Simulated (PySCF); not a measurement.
**C₅H₆, SMILES `C1=CCC=C1`: what the electrons do**

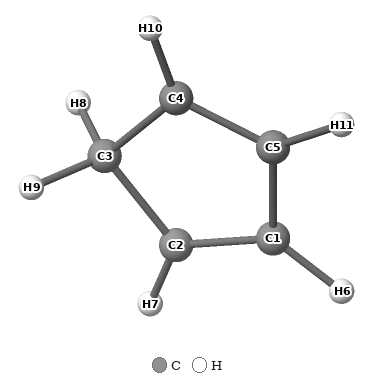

The molecule, with its atoms numbered as below. No frequency check shows the geometry to be a minimum.

Cartesian coordinates (Å):

```
C1       0.9851    0.7241    0.0001
C2      -0.2790    1.1654   -0.0003
C3      -1.2123   -0.0001    0.0004
C4      -0.2788   -1.1654   -0.0001
C5       0.9853   -0.7239    0.0000
H6       1.8783    1.3232    0.0006
H7      -0.6171    2.1854   -0.0006
H8      -1.8622   -0.0001    0.8779
H9      -1.8623   -0.0001   -0.8776
H10     -0.6168   -2.1854   -0.0005
H11      1.8785   -1.3229   -0.0002
```

Part 1: Bonding charge

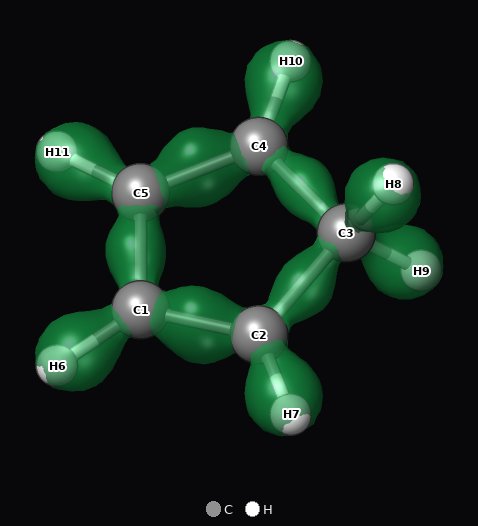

Deformation density (molecule less spherical, spin-averaged free atoms at the same positions), surfaces at ±0.25 e/Å³; green: gain, purple: loss.

Computed with PySCF, B3LYP/def2-SVPD, geometry: GFN2-xTB.

Describe the bonding that the map shows.

Answer. C5–H11: +0.72 e/Å³ at the bond critical point (bond length 1.07 Å). C1–H6: +0.72 e/Å³ at the bond critical point (bond length 1.08 Å). C4–H10 and C2–H7: +0.72 e/Å³ at the bond critical point (bond length 1.07 Å). C1–C2 and C4–C5: +0.70 e/Å³ at the bond critical point (bond length 1.34 Å). C3–H8 and C3–H9: +0.64 e/Å³ at the bond critical point (bond length 1.09 Å). C1–C5: +0.55 e/Å³ at the bond critical point (bond length 1.45 Å). C3–C4 and C2–C3: +0.49 e/Å³ at the bond critical point (bond length 1.49 Å). In all, 2.4 electrons gather in the regions of gain relative to the promolecule.

Where do the Hirshfeld charges lie?

Answer. The highest Hirshfeld charge is on H8 and H9 (+0.05 e), the lowest on C3 (−0.06 e).

| atom | charge (e) |
| --- | --- |
| C1 | −0.05 |
| C2 | −0.05 |
| C3 | −0.06 |
| C4 | −0.05 |
| C5 | −0.05 |
| H6 | +0.04 |
| H7 | +0.04 |
| H8 | +0.05 |
| H9 | +0.05 |
| H10 | +0.04 |
| H11 | +0.04 |

Part 2: Bond critical points

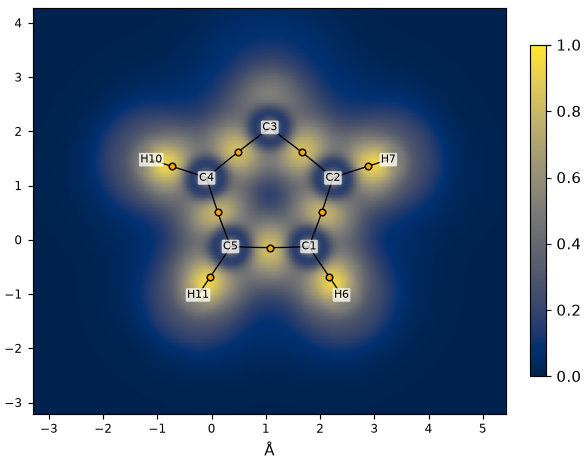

Localised orbital locator (LOL) in a plane through 9 of the atoms, with bond paths and bond critical points (dots).

What values does LOL take at the bond critical points in this plane?

Answer. C1–H6: about 0.90; C5–H11: about 0.90; C4–H10 and C2–H7: about 0.90; C3–C4 and C2–C3: about 0.83; C1–C5: about 0.82; C1–C2 and C4–C5: about 0.78. Values above 0.5 mark slow, localised electrons, as in shared pairs; low values at a critical point mark a polar or closed-shell contact whose critical point lies between the shells.

Where along C4–H10 does the critical point lie?

Answer. 0.68 Å from C4 and 0.40 Å from H10.

Part 3: Electrostatic potential

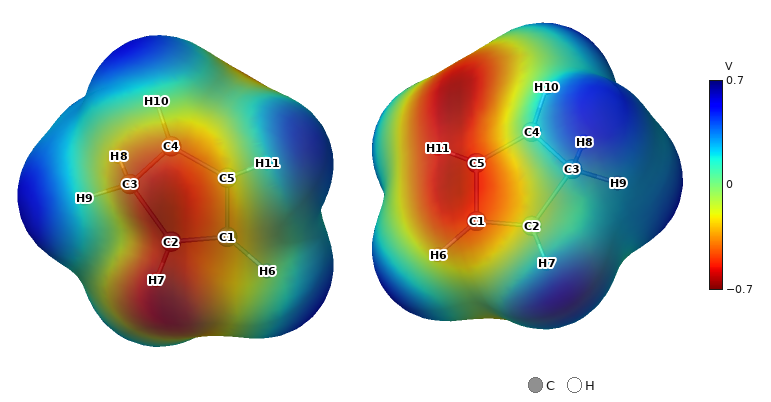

Electrostatic potential on the surface of electron density 0.001 a.u. (back view left, front view right).

Where are the extremes of the potential on the surface?

Answer. Highest: 0.56 V, 1.3 Å from H8, and at like points elsewhere. Lowest: −0.64 V, off the C1–C2 bond (2.2 to 2.3 Å from its atoms), and at like points elsewhere. Further minima include 0.23 V, near H9 (1.65 Å) and H8 (1.73 Å), over C3 (2.1 Å). The surface is sampled at points, so like sites can differ by a few per cent and only the strongest of them is named.

What volume does the surface enclose, and what is the dipole moment?

Answer. About 105 Å³; the dipole moment is 0.5 D.

Part 4: Excited states

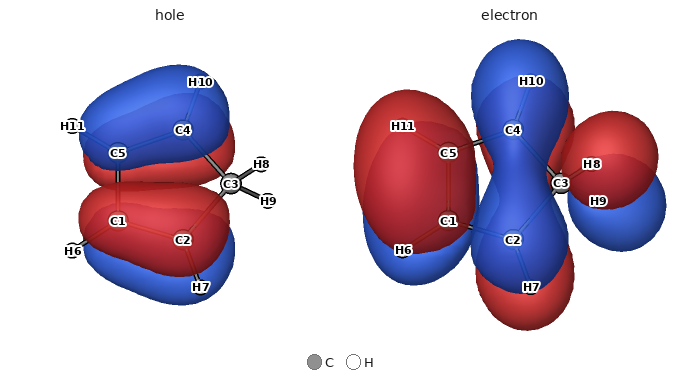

Leading natural transition orbital pair of S₁ (TDA singlet states); the surfaces enclose about 85 % of each orbital's density.

Method: CAM-B3LYP/aug-cc-pVDZ; geometry: GFN2-xTB; program: PySCF.

Give its energy and the atoms that hole and electron lie on.

Answer. 5.52 eV (225 nm), f = 0.137 (bright); the leading pair carries 96 %; hole on C2 and C4 (26 % each), C1 and C5 (16 % each) and C3 (5 %), electron on C2 and C4 (19 % each), C1 and C5 (15 % each) and C3 (8 %); their centroids lie 0.1 Å apart; S₂ lies within 0.1 eV of it. In canonical orbitals it is mainly HOMO → LUMO+1 (95 %). The HOMO–LUMO gap is 7.99 eV.

Part 5: Localised orbitals

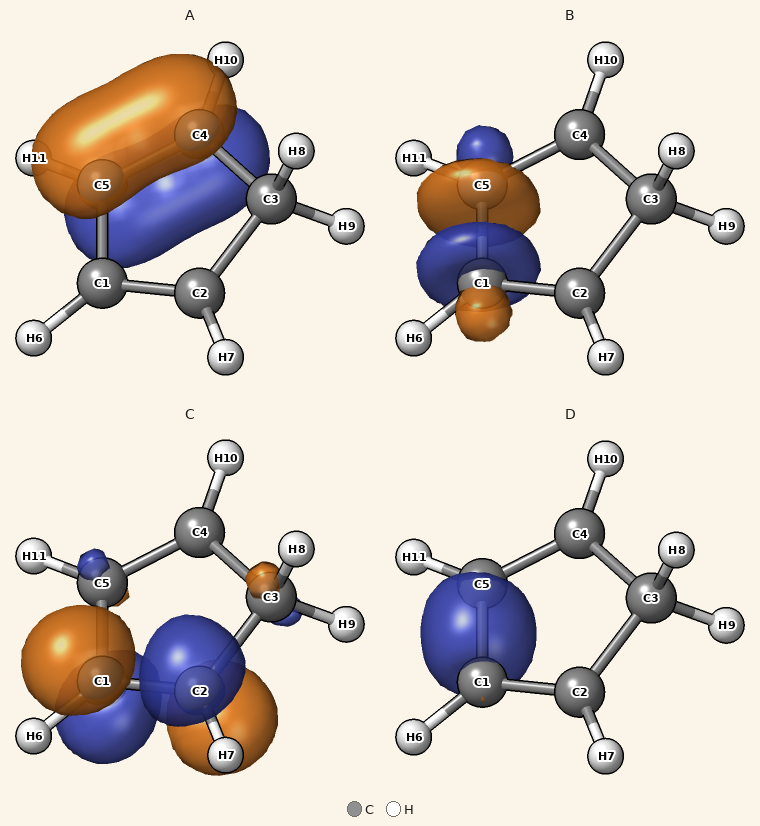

Intrinsic bond orbitals (IBO), occupied and valence-virtual; each surface holds about 70 % of the orbital's density. Energies are diagonal elements of the Fock matrix.

Computed with PySCF, BP86/def2-SVP, geometry: GFN2-xTB.

What does each orbital represent in a Lewis picture?

Answer. By panel:
- A: π bond C5–C4 (C5 48 %, C4 47 %; −6.7 eV)
- B: σ* orbital C5–C1 (C5 50 %, C1 50 %; 11.7 eV)
- C: π* orbital C2–C1 (C2 47 %, C1 46 %; 1.1 eV)
- D: σ bond C1–C5 (C1 49 %, C5 49 %; −13.5 eV)

Which has the smallest and which the largest spatial spread?

Answer. Smallest: D (0.81 Å); largest: C (1.27 Å).

How do all the valence pairs divide up?

Answer. 13 pairs: 11 σ bonds and 2 two-centre π bonds.

The PySCF runs shown took 16 s, 7.8 min and 12 s on 1 thread of Arm Neoverse V1 (shared host).
